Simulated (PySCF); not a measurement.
## Geometry relaxation, with input and output: CH4BrClGaN

System: CH4BrClGaN.
Method: PBE0-D3(BJ)/ma-def2-SVP geometry optimisation, gas phase (PySCF 2.14.0).

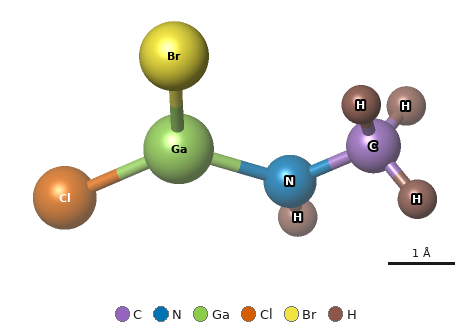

Fig. 1: The input geometry (ball-and-stick view, seen at a tilt). Sticks mark near contacts. Bond lengths as drawn: Br–Ga 2.28 Å, Cl–Ga 2.08 Å, C–H 1.09 Å, C–N 1.46 Å, Ga–N 1.84 Å and H–N 1.01 Å.

**Key numbers**

- outcome: converged
- total energy: −5053.040910 hartree
- dipole moment: 2.81 D
- point group: C1
- hardware: 1 CPU thread, shared host
- wall time: 3 min
- peak memory: 0.72 GiB

**The input**
```
{"job": {"xc": "PBE0", "basis": "ma-def2-SVP", "d3": "d3bj", "grid": 1, "kind": "geom"}, "charge": 0, "multiplicity": 1}
C     -1.190193    -0.633790     0.019843
N     -0.290019     0.495613    -0.213207
Ga     1.490447     0.624673     0.220299
Cl     2.701639     2.233122    -0.295406
Br     2.253438    -1.077202     1.525493
H     -0.704435    -1.349488     0.687963
H     -1.446716    -1.149173    -0.910777
H     -2.111461    -0.291469     0.499681
H     -0.675576     1.159702    -0.875291
```

The first line tells a small driver script what to run in PySCF; the rest is the geometry in Å.

Run as:
```bash
OMP_NUM_THREADS=1 python <driver script> task.json out
```

**The program's output**
```
step   0  E = -5053.03746167  max force = 0.031664
step   1  E = -5053.03970264  max force = 0.016977
step   2  E = -5053.04045514  max force = 0.003831
step   3  E = -5053.04080969  max force = 0.002806
step   4  E = -5053.04090660  max force = 0.001407
step   5  E = -5053.04090738  max force = 0.000883
step   6  E = -5053.04091020  max force = 0.000658
step   7  E = -5053.04091112  max force = 0.000578
step   8  E = -5053.04091110  max force = 0.000548
step   9  E = -5053.04091107  max force = 0.000535
step  10  E = -5053.04091103  max force = 0.000528
step  11  E = -5053.04091101  max force = 0.000525
step  12  E = -5053.04091100  max force = 0.000522
step  13  E = -5053.04091098  max force = 0.000518
step  14  E = -5053.04091095  max force = 0.000516
step  15  E = -5053.04091093  max force = 0.000512
step  16  E = -5053.04091091  max force = 0.000508
step  17  E = -5053.04091088  max force = 0.000507
step  18  E = -5053.04091086  max force = 0.000504
step  19  E = -5053.04091083  max force = 0.000500
step  20  E = -5053.04091080  max force = 0.000496
step  21  E = -5053.04091077  max force = 0.000495
step  22  E = -5053.04091074  max force = 0.000492
step  23  E = -5053.04091071  max force = 0.000489
step  24  E = -5053.04091067  max force = 0.000486
step  25  E = -5053.04091064  max force = 0.000483
step  26  E = -5053.04091060  max force = 0.000480
step  27  E = -5053.04091056  max force = 0.000478
step  28  E = -5053.04091052  max force = 0.000475
step  29  E = -5053.04091048  max force = 0.000471
step  30  E = -5053.04091044  max force = 0.000468
step  31  E = -5053.04091040  max force = 0.000465
step  32  E = -5053.04091036  max force = 0.000462
step  33  E = -5053.04091031  max force = 0.000458
step  34  E = -5053.04091026  max force = 0.000457
step  35  E = -5053.04091022  max force = 0.000454
step  36  E = -5053.04091017  max force = 0.000450
step  37  E = -5053.04091012  max force = 0.000446
optimisation converged
```

**Trajectory as extended XYZ (Å, eV, eV/Å), 24 of the 38 frames kept, from step=0 to step=37**
```
9
Properties=species:S:1:pos:R:3:forces:R:3 step=0 energy=-137500.15294
C    -1.1902   -0.6338    0.0198    0.7199   0.6423   0.0383
N    -0.2900    0.4956   -0.2132    0.3942  -0.2093  -0.0610
Ga    1.4905    0.6247    0.2203   -1.6282  -1.0526   0.1868
Cl    2.7016    2.2331   -0.2954    0.6237   0.8556  -0.2981
Br    2.2534   -1.0772    1.5255    0.1464  -0.0263   0.0914
H    -0.7044   -1.3495    0.6880    0.0177  -0.1998   0.1175
H    -1.4467   -1.1492   -0.9108   -0.0795  -0.1910  -0.2382
H    -2.1115   -0.2915    0.4997   -0.2876   0.0192   0.1383
H    -0.6756    1.1597   -0.8753    0.0934   0.1618   0.0250
9
Properties=species:S:1:pos:R:3:forces:R:3 step=2 energy=-137500.23440
C    -1.1846   -0.6454   -0.2047    0.1970  -0.1207   0.1250
N    -0.1763    0.3867   -0.3161   -0.0718   0.1278  -0.0663
Ga    1.4199    0.5801    0.5013   -0.1095   0.0458  -0.0244
Cl    2.6284    2.3270    0.1191   -0.1673  -0.1742   0.0122
Br    2.1805   -0.9560    1.9896   -0.0296  -0.0042  -0.0138
H    -0.8348   -1.4504    0.4586    0.0154   0.0060   0.0037
H    -1.4102   -1.1073   -1.1817    0.0293   0.0137  -0.0035
H    -2.1319   -0.2661    0.2178    0.0419   0.0371   0.0023
H    -0.4611    1.1459   -0.9254    0.0946   0.0688  -0.0353
9
Properties=species:S:1:pos:R:3:forces:R:3 step=3 energy=-137500.24405
C    -1.1506   -0.6482   -0.1952   -0.0256   0.0255  -0.0673
N    -0.1948    0.4235   -0.3576    0.1403  -0.0124   0.1037
Ga    1.3875    0.5808    0.4859   -0.0482   0.1443  -0.0175
Cl    2.6146    2.3153    0.1535   -0.0727  -0.0706  -0.0198
Br    2.0868   -0.9800    1.9767    0.0132  -0.0052  -0.0119
H    -0.7483   -1.4219    0.4751    0.0230   0.0125   0.0079
H    -1.3824   -1.1392   -1.1559   -0.0094  -0.0212   0.0004
H    -2.0984   -0.2947    0.2463   -0.0160  -0.0154   0.0066
H    -0.4846    1.1788   -0.9704   -0.0047  -0.0576  -0.0021
9
Properties=species:S:1:pos:R:3:forces:R:3 step=5 energy=-137500.24671
C    -1.1366   -0.6747   -0.1954    0.0035  -0.0050   0.0104
N    -0.1979    0.4128   -0.3467   -0.0454  -0.0077  -0.0217
Ga    1.3644    0.6276    0.5075    0.0440  -0.0037   0.0148
Cl    2.5492    2.3698    0.1220    0.0091   0.0379   0.0081
Br    2.1126   -0.9196    1.9890   -0.0201   0.0054   0.0181
H    -0.7270   -1.4326    0.4885   -0.0023  -0.0110  -0.0017
H    -1.3435   -1.1788   -1.1554    0.0124  -0.0029  -0.0012
H    -2.0992   -0.3384    0.2287    0.0037  -0.0104  -0.0060
H    -0.4921    1.1484   -0.9797   -0.0049  -0.0025  -0.0209
9
Properties=species:S:1:pos:R:3:forces:R:3 step=6 energy=-137500.24678
C    -1.1359   -0.6754   -0.1953    0.0040  -0.0036   0.0087
N    -0.1985    0.4133   -0.3477   -0.0338  -0.0040  -0.0158
Ga    1.3640    0.6291    0.5069    0.0338  -0.0024   0.0089
Cl    2.5505    2.3710    0.1240    0.0040   0.0333   0.0070
Br    2.1097   -0.9191    1.9887   -0.0175   0.0061   0.0184
H    -0.7252   -1.4325    0.4889   -0.0013  -0.0091  -0.0023
H    -1.3424   -1.1803   -1.1548    0.0115  -0.0037  -0.0017
H    -2.0987   -0.3401    0.2290    0.0034  -0.0097  -0.0058
H    -0.4936    1.1483   -0.9812   -0.0041  -0.0070  -0.0174
9
Properties=species:S:1:pos:R:3:forces:R:3 step=8 energy=-137500.24681
C    -1.1351   -0.6756   -0.1946    0.0039  -0.0039   0.0040
N    -0.1995    0.4145   -0.3491   -0.0222  -0.0010  -0.0088
Ga    1.3634    0.6305    0.5058    0.0279   0.0005   0.0035
Cl    2.5534    2.3712    0.1260   -0.0028   0.0282   0.0057
Br    2.1054   -0.9202    1.9868   -0.0137   0.0074   0.0198
H    -0.7226   -1.4315    0.4899   -0.0007  -0.0073  -0.0029
H    -1.3414   -1.1817   -1.1536    0.0103  -0.0046  -0.0018
H    -2.0981   -0.3417    0.2302    0.0017  -0.0081  -0.0051
H    -0.4957    1.1488   -0.9829   -0.0045  -0.0113  -0.0146
9
Properties=species:S:1:pos:R:3:forces:R:3 step=10 energy=-137500.24681
C    -1.1349   -0.6756   -0.1944    0.0042  -0.0037   0.0028
N    -0.1997    0.4148   -0.3494   -0.0199  -0.0004  -0.0072
Ga    1.3633    0.6309    0.5055    0.0263   0.0010   0.0022
Cl    2.5541    2.3712    0.1265   -0.0042   0.0272   0.0054
Br    2.1044   -0.9205    1.9863   -0.0127   0.0078   0.0202
H    -0.7220   -1.4312    0.4901   -0.0007  -0.0069  -0.0031
H    -1.3412   -1.1820   -1.1533    0.0100  -0.0048  -0.0016
H    -2.0979   -0.3420    0.2305    0.0014  -0.0078  -0.0049
H    -0.4962    1.1489   -0.9833   -0.0045  -0.0124  -0.0138
9
Properties=species:S:1:pos:R:3:forces:R:3 step=11 energy=-137500.24680
C    -1.1348   -0.6756   -0.1944    0.0040  -0.0040   0.0026
N    -0.1998    0.4149   -0.3494   -0.0196  -0.0005  -0.0069
Ga    1.3633    0.6309    0.5054    0.0264   0.0012   0.0021
Cl    2.5543    2.3712    0.1266   -0.0044   0.0270   0.0054
Br    2.1042   -0.9206    1.9862   -0.0126   0.0078   0.0204
H    -0.7219   -1.4312    0.4901   -0.0006  -0.0069  -0.0030
H    -1.3412   -1.1820   -1.1532    0.0100  -0.0048  -0.0016
H    -2.0979   -0.3421    0.2305    0.0014  -0.0077  -0.0049
H    -0.4963    1.1489   -0.9834   -0.0046  -0.0122  -0.0140
9
Properties=species:S:1:pos:R:3:forces:R:3 step=13 energy=-137500.24680
C    -1.1348   -0.6756   -0.1943    0.0040  -0.0040   0.0022
N    -0.1998    0.4149   -0.3495   -0.0188  -0.0003  -0.0064
Ga    1.3632    0.6310    0.5054    0.0261   0.0013   0.0018
Cl    2.5545    2.3712    0.1267   -0.0049   0.0267   0.0053
Br    2.1039   -0.9207    1.9861   -0.0123   0.0079   0.0204
H    -0.7217   -1.4311    0.4902   -0.0006  -0.0068  -0.0031
H    -1.3411   -1.1821   -1.1531    0.0099  -0.0048  -0.0016
H    -2.0979   -0.3422    0.2306    0.0013  -0.0076  -0.0048
H    -0.4964    1.1490   -0.9835   -0.0046  -0.0124  -0.0139
9
Properties=species:S:1:pos:R:3:forces:R:3 step=14 energy=-137500.24680
C    -1.1347   -0.6756   -0.1943    0.0039  -0.0041   0.0021
N    -0.1999    0.4150   -0.3496   -0.0186  -0.0003  -0.0062
Ga    1.3632    0.6311    0.5053    0.0260   0.0014   0.0017
Cl    2.5546    2.3712    0.1268   -0.0051   0.0265   0.0053
Br    2.1037   -0.9207    1.9860   -0.0121   0.0079   0.0205
H    -0.7216   -1.4311    0.4903   -0.0005  -0.0067  -0.0031
H    -1.3411   -1.1822   -1.1531    0.0099  -0.0048  -0.0015
H    -2.0978   -0.3422    0.2306    0.0013  -0.0075  -0.0048
H    -0.4965    1.1490   -0.9836   -0.0047  -0.0124  -0.0139
9
Properties=species:S:1:pos:R:3:forces:R:3 step=16 energy=-137500.24680
C    -1.1347   -0.6756   -0.1943    0.0038  -0.0043   0.0017
N    -0.1999    0.4151   -0.3496   -0.0177  -0.0002  -0.0056
Ga    1.3632    0.6312    0.5052    0.0259   0.0015   0.0015
Cl    2.5548    2.3712    0.1269   -0.0056   0.0261   0.0052
Br    2.1034   -0.9208    1.9858   -0.0119   0.0082   0.0205
H    -0.7215   -1.4310    0.4903   -0.0005  -0.0067  -0.0030
H    -1.3410   -1.1823   -1.1530    0.0098  -0.0049  -0.0016
H    -2.0978   -0.3423    0.2307    0.0011  -0.0073  -0.0047
H    -0.4966    1.1490   -0.9837   -0.0048  -0.0124  -0.0139
9
Properties=species:S:1:pos:R:3:forces:R:3 step=18 energy=-137500.24680
C    -1.1346   -0.6757   -0.1942    0.0039  -0.0042   0.0014
N    -0.2000    0.4152   -0.3497   -0.0173  -0.0001  -0.0053
Ga    1.3631    0.6313    0.5051    0.0254   0.0017   0.0011
Cl    2.5550    2.3712    0.1270   -0.0059   0.0259   0.0051
Br    2.1031   -0.9210    1.9857   -0.0115   0.0082   0.0207
H    -0.7213   -1.4309    0.4904   -0.0005  -0.0065  -0.0031
H    -1.3409   -1.1824   -1.1529    0.0097  -0.0049  -0.0015
H    -2.0977   -0.3424    0.2308    0.0011  -0.0073  -0.0047
H    -0.4968    1.1490   -0.9838   -0.0048  -0.0127  -0.0137
9
Properties=species:S:1:pos:R:3:forces:R:3 step=19 energy=-137500.24680
C    -1.1346   -0.6757   -0.1942    0.0039  -0.0043   0.0012
N    -0.2000    0.4152   -0.3498   -0.0169   0.0000  -0.0050
Ga    1.3631    0.6313    0.5051    0.0252   0.0017   0.0009
Cl    2.5551    2.3712    0.1271   -0.0062   0.0257   0.0050
Br    2.1029   -0.9210    1.9856   -0.0114   0.0083   0.0207
H    -0.7212   -1.4309    0.4904   -0.0005  -0.0065  -0.0031
H    -1.3409   -1.1824   -1.1528    0.0097  -0.0050  -0.0015
H    -2.0977   -0.3425    0.2308    0.0010  -0.0072  -0.0047
H    -0.4969    1.1491   -0.9839   -0.0048  -0.0128  -0.0136
9
Properties=species:S:1:pos:R:3:forces:R:3 step=21 energy=-137500.24680
C    -1.1345   -0.6757   -0.1941    0.0040  -0.0043   0.0008
N    -0.2001    0.4153   -0.3499   -0.0164   0.0000  -0.0046
Ga    1.3631    0.6314    0.5050    0.0248   0.0019   0.0006
Cl    2.5553    2.3712    0.1272   -0.0066   0.0255   0.0050
Br    2.1026   -0.9211    1.9855   -0.0111   0.0083   0.0209
H    -0.7210   -1.4308    0.4905   -0.0005  -0.0064  -0.0032
H    -1.3408   -1.1825   -1.1527    0.0096  -0.0050  -0.0014
H    -2.0977   -0.3426    0.2309    0.0010  -0.0071  -0.0047
H    -0.4970    1.1491   -0.9840   -0.0048  -0.0130  -0.0135
9
Properties=species:S:1:pos:R:3:forces:R:3 step=23 energy=-137500.24680
C    -1.1345   -0.6757   -0.1941    0.0039  -0.0044   0.0005
N    -0.2002    0.4154   -0.3499   -0.0158   0.0001  -0.0041
Ga    1.3630    0.6315    0.5050    0.0246   0.0020   0.0003
Cl    2.5555    2.3712    0.1274   -0.0070   0.0251   0.0049
Br    2.1023   -0.9212    1.9853   -0.0108   0.0085   0.0210
H    -0.7208   -1.4307    0.4906   -0.0004  -0.0063  -0.0032
H    -1.3407   -1.1826   -1.1526    0.0095  -0.0050  -0.0014
H    -2.0976   -0.3427    0.2310    0.0009  -0.0070  -0.0046
H    -0.4972    1.1491   -0.9841   -0.0049  -0.0130  -0.0135
9
Properties=species:S:1:pos:R:3:forces:R:3 step=24 energy=-137500.24680
C    -1.1344   -0.6757   -0.1941    0.0039  -0.0045   0.0003
N    -0.2002    0.4154   -0.3500   -0.0154   0.0001  -0.0038
Ga    1.3630    0.6316    0.5049    0.0245   0.0021   0.0002
Cl    2.5556    2.3712    0.1274   -0.0072   0.0250   0.0048
Br    2.1021   -0.9213    1.9852   -0.0107   0.0086   0.0211
H    -0.7207   -1.4307    0.4906   -0.0004  -0.0063  -0.0032
H    -1.3407   -1.1826   -1.1526    0.0095  -0.0051  -0.0014
H    -2.0976   -0.3427    0.2311    0.0008  -0.0069  -0.0046
H    -0.4972    1.1491   -0.9842   -0.0049  -0.0130  -0.0135
9
Properties=species:S:1:pos:R:3:forces:R:3 step=26 energy=-137500.24679
C    -1.1344   -0.6757   -0.1940    0.0040  -0.0044   0.0000
N    -0.2003    0.4155   -0.3501   -0.0148   0.0002  -0.0034
Ga    1.3630    0.6317    0.5048    0.0240   0.0022  -0.0002
Cl    2.5558    2.3712    0.1276   -0.0076   0.0247   0.0047
Br    2.1018   -0.9214    1.9851   -0.0103   0.0087   0.0212
H    -0.7205   -1.4306    0.4907   -0.0004  -0.0061  -0.0032
H    -1.3406   -1.1827   -1.1525    0.0094  -0.0051  -0.0013
H    -2.0976   -0.3428    0.2311    0.0007  -0.0068  -0.0045
H    -0.4974    1.1492   -0.9843   -0.0049  -0.0133  -0.0133
9
Properties=species:S:1:pos:R:3:forces:R:3 step=27 energy=-137500.24679
C    -1.1344   -0.6757   -0.1940    0.0041  -0.0043  -0.0002
N    -0.2003    0.4156   -0.3501   -0.0145   0.0004  -0.0032
Ga    1.3629    0.6318    0.5048    0.0236   0.0022  -0.0004
Cl    2.5560    2.3712    0.1276   -0.0078   0.0246   0.0047
Br    2.1017   -0.9214    1.9850   -0.0102   0.0088   0.0212
H    -0.7205   -1.4306    0.4907   -0.0004  -0.0061  -0.0033
H    -1.3406   -1.1827   -1.1524    0.0093  -0.0051  -0.0013
H    -2.0975   -0.3429    0.2312    0.0007  -0.0068  -0.0045
H    -0.4975    1.1492   -0.9843   -0.0048  -0.0136  -0.0131
9
Properties=species:S:1:pos:R:3:forces:R:3 step=29 energy=-137500.24679
C    -1.1343   -0.6757   -0.1939    0.0039  -0.0046  -0.0005
N    -0.2004    0.4156   -0.3502   -0.0140   0.0003  -0.0027
Ga    1.3629    0.6319    0.5047    0.0236   0.0024  -0.0006
Cl    2.5562    2.3712    0.1278   -0.0083   0.0242   0.0046
Br    2.1014   -0.9215    1.9849   -0.0099   0.0088   0.0214
H    -0.7203   -1.4305    0.4908   -0.0004  -0.0060  -0.0032
H    -1.3405   -1.1828   -1.1523    0.0093  -0.0051  -0.0013
H    -2.0975   -0.3430    0.2313    0.0006  -0.0067  -0.0045
H    -0.4976    1.1492   -0.9845   -0.0049  -0.0134  -0.0132
9
Properties=species:S:1:pos:R:3:forces:R:3 step=31 energy=-137500.24679
C    -1.1342   -0.6757   -0.1939    0.0039  -0.0048  -0.0009
N    -0.2004    0.4157   -0.3503   -0.0134   0.0003  -0.0022
Ga    1.3628    0.6320    0.5046    0.0233   0.0025  -0.0008
Cl    2.5564    2.3712    0.1279   -0.0087   0.0239   0.0045
Br    2.1010   -0.9216    1.9847   -0.0096   0.0090   0.0215
H    -0.7201   -1.4304    0.4909   -0.0003  -0.0059  -0.0033
H    -1.3404   -1.1829   -1.1523    0.0092  -0.0051  -0.0012
H    -2.0974   -0.3431    0.2314    0.0006  -0.0065  -0.0044
H    -0.4978    1.1492   -0.9846   -0.0050  -0.0134  -0.0132
9
Properties=species:S:1:pos:R:3:forces:R:3 step=32 energy=-137500.24679
C    -1.1342   -0.6757   -0.1938    0.0039  -0.0048  -0.0010
N    -0.2004    0.4158   -0.3503   -0.0130   0.0004  -0.0020
Ga    1.3628    0.6320    0.5046    0.0232   0.0026  -0.0009
Cl    2.5565    2.3712    0.1280   -0.0089   0.0238   0.0045
Br    2.1009   -0.9217    1.9846   -0.0094   0.0091   0.0215
H    -0.7200   -1.4304    0.4909   -0.0003  -0.0059  -0.0032
H    -1.3404   -1.1830   -1.1522    0.0091  -0.0052  -0.0013
H    -2.0974   -0.3432    0.2314    0.0005  -0.0065  -0.0044
H    -0.4978    1.1492   -0.9846   -0.0050  -0.0135  -0.0132
9
Properties=species:S:1:pos:R:3:forces:R:3 step=34 energy=-137500.24678
C    -1.1341   -0.6757   -0.1938    0.0039  -0.0049  -0.0014
N    -0.2005    0.4159   -0.3504   -0.0126   0.0004  -0.0015
Ga    1.3628    0.6321    0.5045    0.0228   0.0027  -0.0013
Cl    2.5567    2.3712    0.1281   -0.0093   0.0235   0.0044
Br    2.1006   -0.9218    1.9845   -0.0091   0.0091   0.0217
H    -0.7198   -1.4303    0.4910   -0.0003  -0.0058  -0.0033
H    -1.3403   -1.1831   -1.1521    0.0091  -0.0052  -0.0012
H    -2.0974   -0.3432    0.2315    0.0005  -0.0064  -0.0044
H    -0.4980    1.1493   -0.9848   -0.0050  -0.0136  -0.0131
9
Properties=species:S:1:pos:R:3:forces:R:3 step=35 energy=-137500.24678
C    -1.1341   -0.6757   -0.1938    0.0039  -0.0049  -0.0015
N    -0.2005    0.4159   -0.3504   -0.0122   0.0005  -0.0013
Ga    1.3628    0.6322    0.5044    0.0227   0.0027  -0.0014
Cl    2.5568    2.3712    0.1281   -0.0095   0.0233   0.0044
Br    2.1004   -0.9218    1.9844   -0.0090   0.0092   0.0217
H    -0.7197   -1.4303    0.4910   -0.0003  -0.0057  -0.0033
H    -1.3403   -1.1831   -1.1521    0.0090  -0.0052  -0.0012
H    -2.0974   -0.3433    0.2315    0.0004  -0.0063  -0.0044
H    -0.4981    1.1493   -0.9848   -0.0050  -0.0137  -0.0130
9
Properties=species:S:1:pos:R:3:forces:R:3 step=37 energy=-137500.24678
C    -1.1341   -0.6757   -0.1937    0.0039  -0.0050  -0.0019
N    -0.2006    0.4160   -0.3505   -0.0114   0.0007  -0.0008
Ga    1.3627    0.6323    0.5044    0.0224   0.0027  -0.0016
Cl    2.5570    2.3712    0.1283   -0.0100   0.0230   0.0043
Br    2.1001   -0.9219    1.9842   -0.0087   0.0095   0.0217
H    -0.7196   -1.4302    0.4911   -0.0002  -0.0057  -0.0033
H    -1.3402   -1.1832   -1.1520    0.0089  -0.0053  -0.0012
H    -2.0973   -0.3434    0.2316    0.0003  -0.0062  -0.0043
H    -0.4982    1.1493   -0.9849   -0.0051  -0.0137  -0.0130
```

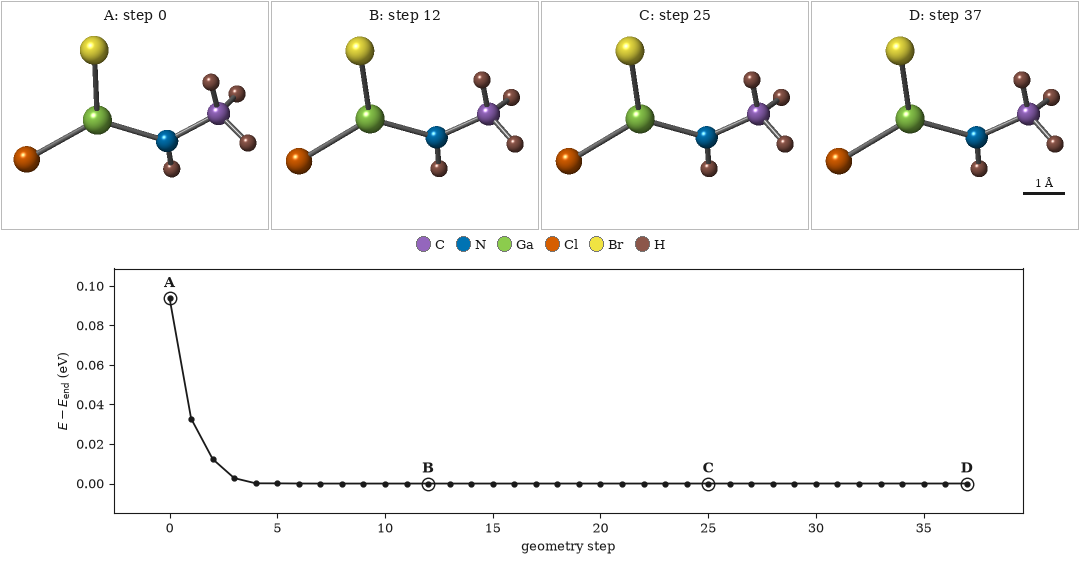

Fig. 2: Frames of the relaxation (ball-and-stick view, seen at a tilt) above the curves, on which the letters mark them (steps are counted from 0).

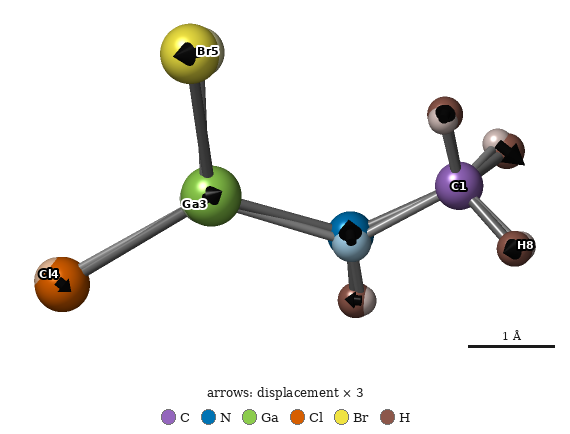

Fig. 3: Start (faint) and end (solid) with the displacements as black arrows, magnified 3 times (ball-and-stick view, seen at a tilt). The two geometries are laid on each other by the best rigid fit. The largest move after the best rigid fit is that of H7, 0.14 Å. Largest moves by element: H 0.14 Å, Br 0.13 Å, N 0.12 Å, Ga 0.09 Å, Cl 0.07 Å, C 0.02 Å. Distances before and after: Ga3–Cl4 2.078 → 2.143 Å, N2–Ga3 1.837 → 1.795 Å, C1–N2 1.463 → 1.445 Å, Ga3–Br5 2.276 → 2.269 Å. Among the angles that change: N2–Ga3–Br5 114.1° → 120.7°, N2–Ga3–Cl4 124.1° → 120.0°, C1–N2–H9 112.1° → 115.1°. After 37 geometry steps the energy has fallen by 0.094 eV. Largest force component: 1.6 eV/Å at the start, 0.023 eV/Å at the end. (Atoms are counted from 1 in the order of the input.)

Hardware: one thread of AMD EPYC 9R45. The machine was shared with other jobs.
